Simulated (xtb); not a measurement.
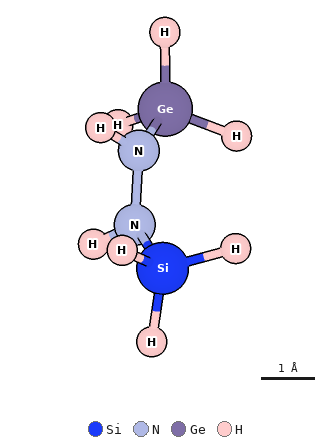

Fig. 1: The input geometry (ball-and-stick view, seen at an oblique angle). Sticks mark near contacts.

**Frequency calculation of GeSiN$_{2}$H$_{8}$ (part 1 of 2)**

GeSiN$_{2}$H$_{8}$, computed with GFN2-xTB (xtb 6.7.1).

The geometry was optimised with GFN2-xTB.

**Input (input.xyz)**
```
12

Si    -0.07590000     2.11653700     0.32947100
N     -0.54350800     0.53168000    -0.16450500
N      0.46649000    -0.43557700    -0.41653800
Ge     0.17073200    -2.14366600     0.11525300
H      0.73709800     2.82755200    -0.67280700
H     -1.35880400     2.79204500     0.51201000
H      0.70386000     1.95191100     1.55200200
H     -1.35840700     0.42261900    -0.75814100
H      0.93707500    -0.27977300    -1.30288100
H     -1.04744200    -2.78416500    -0.50716200
H      1.39605100    -2.89968100    -0.27815300
H     -0.02724500    -2.09948200     1.59145200
```

**File xtb.inp**
```
$hess
   step=0.0002
$end
```

Command:
```bash
xtb input.xyz --hess --input xtb.inp > run.log
```

**What the program printed**
```
* xtb version 6.7.1
   ID    Z sym.   atoms
    1   14 Si     1
    2    7 N      2, 3
    3   32 Ge     4
    4    1 H      5-12

           -------------------------------------------------
          |                Calculation Setup                |
           -------------------------------------------------

          program call               : xtb input.xyz --hess --input xtb.inp
          coordinate file            : input.xyz
          omp threads                :                     1

           -------------------------------------------------
          |                 G F N 2 - x T B                 |
           -------------------------------------------------

      * Hamiltonian:
        H0-scaling (s, p, d)           1.850000    2.230000    2.230000
        zeta-weighting                 0.500000
      * Dispersion:
        s8                             2.700000
        a1                             0.520000
        a2                             5.000000
        s9                             5.000000
      * Repulsion:
        kExp                           1.500000    1.000000
        rExp                           1.000000
      * Coulomb:
        alpha                          2.000000
        third order                    shell-resolved
        anisotropic                    true
        a3                             3.000000
        a5                             4.000000
        cn-shift                       1.200000
        cn-exp                         4.000000
        max-rad                        5.000000

          ...................................................
          :                      SETUP                      :
          :.................................................:
          :  # basis functions                  36          :
          :  # atomic orbitals                  34          :
          :  # shells                           18          :
          :  # electrons                        26          :
          :  max. iterations                   250          :
          :  Hamiltonian                  GFN2-xTB          :
          :  restarted?                      false          :
          :  GBSA solvation                  false          :
          :  PC potential                    false          :
          :  electronic temp.          300.0000000     K    :
          :  accuracy                    1.0000000          :
          :  -> integral cutoff          0.2500000E+02      :
          :  -> integral neglect         0.1000000E-07      :
          :  -> SCF convergence          0.1000000E-05 Eh   :
          :  -> wf. convergence          0.1000000E-03 e    :
          :  Broyden damping             0.4000000          :
          :  net charge                          0          :
          :  unpaired electrons                  0          :
          ...................................................

 iter      E             dE          RMSdq      gap      omega  full diag
   1    -13.4825014 -0.134825E+02  0.658E+00    4.62       0.0  T
   2    -13.5659663 -0.834649E-01  0.743E+00    4.98       1.0  T
   3    -13.6661068 -0.100141E+00  0.401E+00    5.06       1.0  T
   4    -13.6582220  0.788487E-02  0.245E+00    5.07       1.0  T
   5    -13.6706002 -0.123782E-01  0.739E-01    5.13       1.0  T
   6    -13.6713239 -0.723695E-03  0.219E-01    5.16       1.0  T
   7    -13.6713648 -0.409952E-04  0.129E-01    5.11       1.0  T
   8    -13.6713858 -0.209758E-04  0.516E-02    5.12       1.0  T
   9    -13.6713883 -0.246107E-05  0.105E-02    5.12       2.8  T
  10    -13.6713885 -0.236371E-06  0.454E-03    5.12       6.4  T
  11    -13.6713886 -0.375137E-07  0.729E-04    5.12      39.6  T
  12    -13.6713886 -0.219861E-09  0.494E-04    5.12      58.5  T

   *** convergence criteria satisfied after 12 iterations ***

         #    Occupation            Energy/Eh            Energy/eV
      -------------------------------------------------------------
         1        2.0000           -0.7174474             -19.5227
       ...           ...                  ...                  ...
         7        2.0000           -0.4661186             -12.6837
         8        2.0000           -0.4365106             -11.8781
         9        2.0000           -0.4358039             -11.8588
        10        2.0000           -0.4217469             -11.4763
        11        2.0000           -0.4210125             -11.4563
        12        2.0000           -0.3732455             -10.1565
        13        2.0000           -0.3667556              -9.9799 (HOMO)
        14                         -0.1785081              -4.8575 (LUMO)
        15                         -0.1657451              -4.5102
        16                         -0.1556038              -4.2342
        17                         -0.1228237              -3.3422
        18                         -0.0983778              -2.6770
       ...                                ...                  ...
        34                          1.0906247              29.6774
      -------------------------------------------------------------
                  HL-Gap            0.1882475 Eh            5.1225 eV
             Fermi-level           -0.2726319 Eh           -7.4187 eV

 SCC (total)                   0 d,  0 h,  0 min,  0.014 sec
 SCC setup                      ...        0 min,  0.000 sec (  0.892%)
 Dispersion                     ...        0 min,  0.000 sec (  0.526%)
 classical contributions        ...        0 min,  0.000 sec (  0.280%)
 integral evaluation            ...        0 min,  0.002 sec ( 14.425%)
 iterations                     ...        0 min,  0.007 sec ( 49.187%)
 molecular gradient             ...        0 min,  0.005 sec ( 33.258%)
 printout                       ...        0 min,  0.000 sec (  1.319%)

         :::::::::::::::::::::::::::::::::::::::::::::::::::::
         ::                     SUMMARY                     ::
         :::::::::::::::::::::::::::::::::::::::::::::::::::::
         :: total energy             -13.559118980969 Eh    ::
         :: gradient norm              0.000055197744 Eh/a0 ::
         :: HOMO-LUMO gap              5.122474522545 eV    ::
         ::.................................................::
         :: SCC energy               -13.671384738634 Eh    ::
         :: -> isotropic ES            0.023005458324 Eh    ::
         :: -> anisotropic ES          0.003735041893 Eh    ::
         :: -> anisotropic XC          0.009903453339 Eh    ::
         :: -> dispersion             -0.007292126121 Eh    ::
         :: repulsion energy           0.112265757666 Eh    ::
         :: add. restraining           0.000000000000 Eh    ::
         :: total charge               0.000000000000 e     ::
         :::::::::::::::::::::::::::::::::::::::::::::::::::::

           -------------------------------------------------
          |                Numerical Hessian                |
           -------------------------------------------------
step length          :   0.00020
SCC accuracy         :   0.30000
Hessian scale factor :   1.00000
frozen atoms in %    :   0.00000    0
RMS gradient         :   0.00005
estimated CPU  time      0.01 min

writing file <hessian>.

 projected vibrational frequencies (cm⁻¹)
eigval :       -0.00    -0.00    -0.00     0.00     0.00     0.00
eigval :       47.74   116.58   127.41   177.76   211.93   432.98
eigval :      453.97   514.56   555.09   573.07   606.53   680.24
eigval :      738.10   762.23   796.11   806.63   823.18   850.99
eigval :      862.09  1130.39  1280.87  1351.75  1910.79  2041.37
eigval :     2100.98  2171.97  2276.43  2297.38  3277.15  3317.35
           -------------------------------------------------
          |                Property Printout                |
           -------------------------------------------------

    * Orbital Energies and Occupations

         #    Occupation            Energy/Eh            Energy/eV
      -------------------------------------------------------------
         1        2.0000           -0.7174480             -19.5228
         2        2.0000           -0.6395472             -17.4030
         3        2.0000           -0.6167502             -16.7826
         4        2.0000           -0.5647767             -15.3684
         5        2.0000           -0.5378011             -14.6343
         6        2.0000           -0.4872630             -13.2591
         7        2.0000           -0.4661171             -12.6837
         8        2.0000           -0.4365108             -11.8781
         9        2.0000           -0.4358035             -11.8588
        10        2.0000           -0.4217475             -11.4763
        11        2.0000           -0.4210137             -11.4564
        12        2.0000           -0.3732432             -10.1565
        13        2.0000           -0.3667529              -9.9799 (HOMO)
        14                         -0.1785102              -4.8575 (LUMO)
        15                         -0.1657469              -4.5102
        16                         -0.1556060              -4.2343
        17                         -0.1228235              -3.3422
        18                         -0.0983779              -2.6770
        19                         -0.0949110              -2.5827
        20                         -0.0628109              -1.7092
        21                         -0.0419944              -1.1427
        22                         -0.0064730              -0.1761
        23                          0.0009796               0.0267
        24                          0.0646256               1.7586
       ...                                ...                  ...
        34                          1.0906246              29.6774
      -------------------------------------------------------------
                  HL-Gap            0.1882426 Eh            5.1223 eV
             Fermi-level           -0.2726315 Eh           -7.4187 eV

     #   Z          covCN         q      C6AA      α(0)
     1  14 Si       3.609     0.462    98.912    19.095
     2   7 N        2.695    -0.274    27.085     7.729
     3   7 N        2.704    -0.229    26.000     7.573
     4  32 Ge       3.686     0.140   169.064    23.349
     5   1 H        0.915    -0.102     5.638     3.714
     6   1 H        0.919    -0.109     5.893     3.797
     7   1 H        0.919    -0.085     5.069     3.521
     8   1 H        0.860     0.128     1.563     1.958
     9   1 H        0.860     0.134     1.518     1.930
    10   1 H        0.935    -0.030     3.639     2.983
    11   1 H        0.939    -0.023     3.494     2.922
    12   1 H        0.940    -0.011     3.249     2.818

 Mol. C6AA /au·bohr⁶  :       2311.208706
 Mol. C8AA /au·bohr⁸  :      94954.766824
 Mol. α(0) /au        :         81.389430

Wiberg/Mayer (AO) data.
largest (>0.10) Wiberg bond orders for each atom
```

Cost: the xtb run behind this (12 atoms in its input) took 0.66 s (wall time) on one thread of Intel Xeon at 2.7 GHz. The host was shared with other jobs.
